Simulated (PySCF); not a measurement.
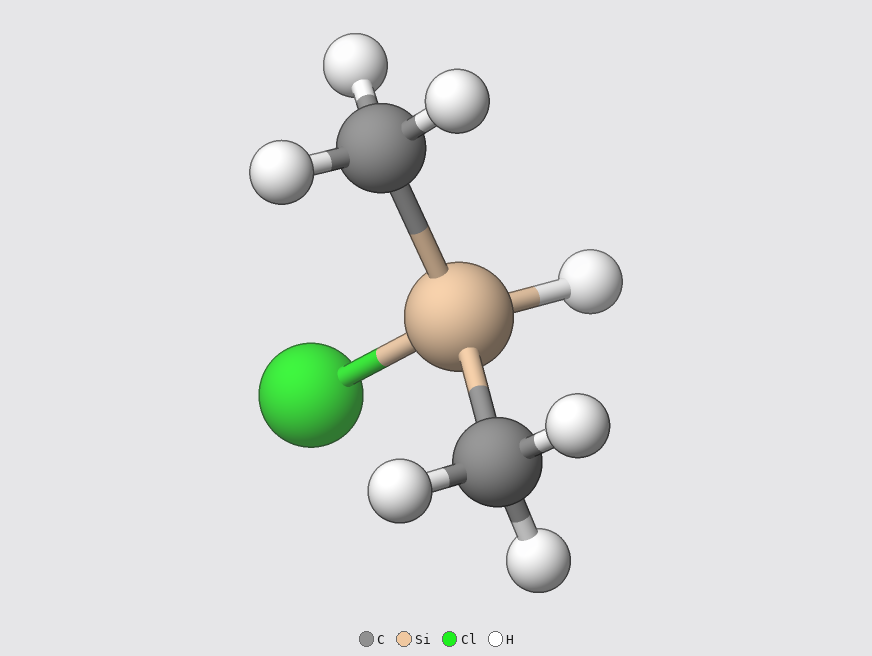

The geometry was computed by an optimisation with GFN2-xTB. No frequency run is at hand to confirm it as a minimum. Method: PBE0/pcSseg-1, gas phase (PySCF 2.14.0).

Predict the main results.

The species is C2H7ClSi (`C[SiH](C)Cl`).
- dipole moment: 2.02 D
- HOMO energy (Kohn–Sham orbital): −8.55 eV
- LUMO energy (Kohn–Sham orbital): 1.10 eV
- HOMO–LUMO gap: 9.65 eV

The geometry is semi-empirical. Around Si such bond lengths and angles can be off by a tenth of an ångström or more and by several degrees, and values that hang on the shape move with them.

The PBE0/pcSseg-1 NMR shielding run behind this (11 atoms in its input) took 8.2 s on one thread (processor not recorded).
